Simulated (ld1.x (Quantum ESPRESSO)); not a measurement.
# Pseudopotential generation, with input and output: Ba

Barium (Ba, Z = 56), core [Kr] 4d10, reference valence 5s2 5p6 5d0 6s1 6p0 (an ion of charge +1), valence charge 10. Level asked for: PAW potential, PBE, non-relativistic, made with ld1.x (Quantum ESPRESSO) 7.5.

The input:
```
 &input
   title='Ba', zed=56., rel=0, dft='PBE', iswitch=3,
   config='[Xe] 5d0 6s1 6p0',
   nld=3, rlderiv=3.30, eminld=-5.0, emaxld=5.0, deld=0.02
 /
 &inputp
   pseudotype=3, lpaw=.true., tm=.true., lloc=-1, rcloc=2.90,
   nlcc=.true., new_core_ps=.true., rcore=2.40,
   which_augfun='PSQ', rmatch_augfun_nc=.true.,
   file_pseudopw='Ba.UPF', file_wfcaegen='ae.wfc', file_wfcncgen='nc.wfc', file_beta='beta', file_chi='chi', file_wfcusgen='us.wfc'
 /
6
5S  1  0   2.00   0.00  2.15  2.40  0.0
6S  2  0   1.00   0.00  2.15  2.40  0.0
5P  2  1   6.00   0.00  2.50  3.05  0.0
6P  3  1   0.00   0.00  2.50  3.05  0.0
5D  3  2   0.00   0.00  2.45  2.75  0.0
5D  3  2   0.00  -0.20  2.45  2.75  0.0
 &test
   configts(1)='5s2 5p6 5d0 6s1 6p0'
 /
```

Command:
```bash
ld1.x < Ba.in > Ba.out
```

Log:
```
     Program LD1 v.7.5
     --------------------------- All-electron run ----------------------------

     Ba

     atomic number is 56.00
     dft =PBE   lsd =0 sic =0 latt =0  beta=0.20 tr2=1.0E-14
     Exchange-correlation= PBE
                           (   1   4   3   4   0   0   0)
     mesh =1251 r(mesh) =  99.44933 a.u. xmin = -7.00 dx = 0.01250
     1 Ry =  13.60569312 eV

     n l     nl                  e(Ry)          e(Ha)          e(eV)
     1 0     1S 1( 2.00)     -2614.5119     -1307.2560    -35572.2467
     2 0     2S 1( 2.00)      -402.4140      -201.2070     -5475.1218
     2 1     2P 1( 6.00)      -379.7276      -189.8638     -5166.4568
     3 0     3S 1( 2.00)       -85.2169       -42.6084     -1159.4345
     3 1     3P 1( 6.00)       -75.5146       -37.7573     -1027.4285
     4 0     4S 1( 2.00)       -16.9733        -8.4867      -230.9336
     4 1     4P 1( 6.00)       -13.4314        -6.7157      -182.7429
     3 2     3D 1(10.00)       -57.4587       -28.7293      -781.7653
     5 0     5S 1( 2.00)        -2.7115        -1.3557       -36.8916
     5 1     5P 1( 6.00)        -1.7938        -0.8969       -24.4063
     4 2     4D 1(10.00)        -7.2739        -3.6370       -98.9667
     5 2     5D 1( 0.00)        -0.5606        -0.2803        -7.6273
     6 0     6S 1( 1.00)        -0.5393        -0.2696        -7.3371
     6 1     6P 1( 0.00)        -0.3711        -0.1855        -5.0489

     final scf error:  3.5E-15 reached in  29 iterations

     Etot =  -15771.087741 Ry,   -7885.543871 Ha, -214576.580024 eV

     Ekin =   15765.724346 Ry,    7882.862173 Ha,  214503.607310 eV
     Encl =  -37328.556048 Ry,  -18664.278024 Ha, -507880.878311 eV
     Eh   =    6174.036140 Ry,    3087.018070 Ha,   84002.041046 eV
     Exc  =    -382.292179 Ry,    -191.146089 Ha,   -5201.350069 eV

     normalization and overlap integrals

     s(1S/1S) =  1.000000  <r> =   0.0271  <r2> =    0.0010  r(max) =   0.0181
     s(2S/2S) =  1.000000  <r> =   0.1164  <r2> =    0.0159  r(max) =   0.0990
     s(2P/2P) =  1.000000  <r> =   0.0990  <r2> =    0.0119  r(max) =   0.0771
     s(3S/3S) =  1.000000  <r> =   0.3063  <r2> =    0.1070  r(max) =   0.2793
     s(3P/3P) =  1.000000  <r> =   0.2964  <r2> =    0.1016  r(max) =   0.2657
     s(4S/4S) =  1.000000  <r> =   0.7037  <r2> =    0.5582  r(max) =   0.6535
     s(4P/4P) =  1.000000  <r> =   0.7281  <r2> =    0.6024  r(max) =   0.6618
     s(3D/3D) =  1.000000  <r> =   0.2671  <r2> =    0.0840  r(max) =   0.2148
     s(5S/5S) =  1.000000  <r> =   1.7055  <r2> =    3.2656  r(max) =   1.5291
     s(5P/5P) =  1.000000  <r> =   1.9293  <r2> =    4.2135  r(max) =   1.6899
     s(4D/4D) =  1.000000  <r> =   0.7957  <r2> =    0.7347  r(max) =   0.6957
     s(5D/5D) =  1.000000  <r> =   2.9773  <r2> =   10.4326  r(max) =   2.3098
     s(6S/6S) =  1.000000  <r> =   4.4770  <r2> =   22.4229  r(max) =   4.0034
     s(6P/6P) =  1.000000  <r> =   5.4220  <r2> =   32.8883  r(max) =   4.8290

     ------------------------ End of All-electron run ------------------------

     --------------------- Generating PAW atomic setup --------------------

      Generating local potential from pseudized AE potential:
      Matching radius rcloc =   2.9000

      Local pseudo, rcloc= 2.929 Estimated cut-off energy=     2.78 Ry

      Computing core charge for nlcc:

       r > 2.43 : true rho core
      Core charge pseudized with two Bessel functions
      Integrated core pseudo-charge :   0.45
      Wfc-us  5S rcutus= 2.398  Estimated cut-off energy=     9.27 Ry
      Wfc-us  6S rcutus= 2.398  Estimated cut-off energy=    17.80 Ry
      Wfc-us  5P rcutus= 3.079  Estimated cut-off energy=     9.06 Ry
      Wfc-us  6P rcutus= 3.079  Estimated cut-off energy=    16.86 Ry
      Wfc-us  5D rcutus= 2.717  Estimated cut-off energy=    15.30 Ry
      Wfc-us  5D rcutus= 2.717  Estimated cut-off energy=    16.23 Ry

     Required augmentation: PSQ   radius:    3.050000

     Q pseudized with Bessel functions
     Expected ecutrho=      69.9806 due to l1=  2   l2=  2

 %%%%%%%%%%%%%%%%%%%%%%%%%%%%%%%%%%%%%%%%%%%%%%%%%%%%%%%%%%%%%%%%%%%%%%%%%%%%%%
     Error in routine new_paw_hamiltonian (1):
     negative rho
 %%%%%%%%%%%%%%%%%%%%%%%%%%%%%%%%%%%%%%%%%%%%%%%%%%%%%%%%%%%%%%%%%%%%%%%%%%%%%%

     stopping ...
```

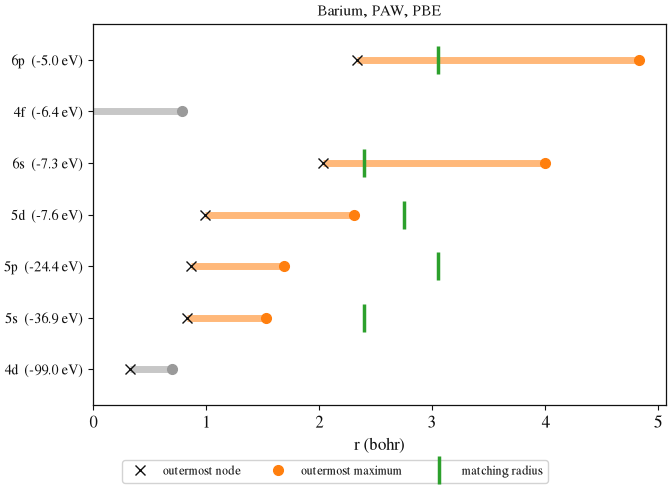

Outer shells of the all-electron reference atom: each bar runs from the outermost node (or the nucleus) to the outermost maximum of u(r); the tick is the radius chosen for the pseudo-wave. Shells without a tick have no pseudo-wave of their own. Levels, nodes and maxima are from ld1.x, non-relativistic.

- Radii against the shells: 5s: 2.40 bohr, outside the maximum; 5p: 3.05 bohr, outside the maximum; 5d: 2.75 bohr, outside the maximum; 6s: 2.40 bohr, between node and maximum; 6p: 3.05 bohr, between node and maximum.

Outcome:

| quantity | value |
| --- | --- |
| outcome | ended with an error |
| hardware | 1 CPU thread, shared host |
| wall time | 0.64 s |

What went wrong:

The generator stopped with the message “new_paw_hamiltonian: negative rho”. In words: the spherical valence density built from the smooth waves and the augmentation charge turned negative at some radius.
